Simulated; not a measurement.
# States across Pb/HfO₂/Pb

The density of states of Pb/HfO₂/Pb, layer by layer along the current (PBE). Dotted lines bound the barrier, the dashed one is the Fermi level; the scale's end colour stands for higher values too. The parts are Pb fcc (111), HfO2 fluorite (111) and Pb fcc (111). To fit on one net, parts of the stack are strained in the plane by up to 1.0 %. Spin–orbit coupling is left out, which changes the bands of Pb strongly. The stack stands between vacuum, so its outermost layers are free surfaces.

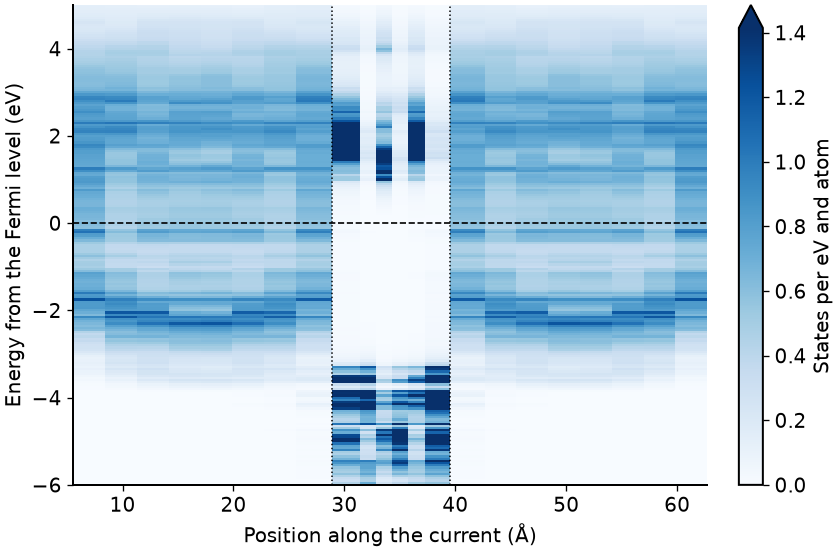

Within 0.15 eV of the Fermi level the layers inside both electrodes have about 0.53 states per eV and atom; the barrier's first layer has 0.013 (Hf/O), its last one 0.010 (O), and those between them about 0.0012 (O) and 0.0027 to 0.0088 (Hf/O).

Unless a measurement is named, the values are calculated.

The run (SCF, transmission and DOS, PBE, Hf3Pb16O6, 25 atoms, k-mesh 12×12×1, cutoff 420 eV) took 2.9 min on 4 threads of Intel Xeon Platinum 8488C (Sapphire Rapids), shared host.
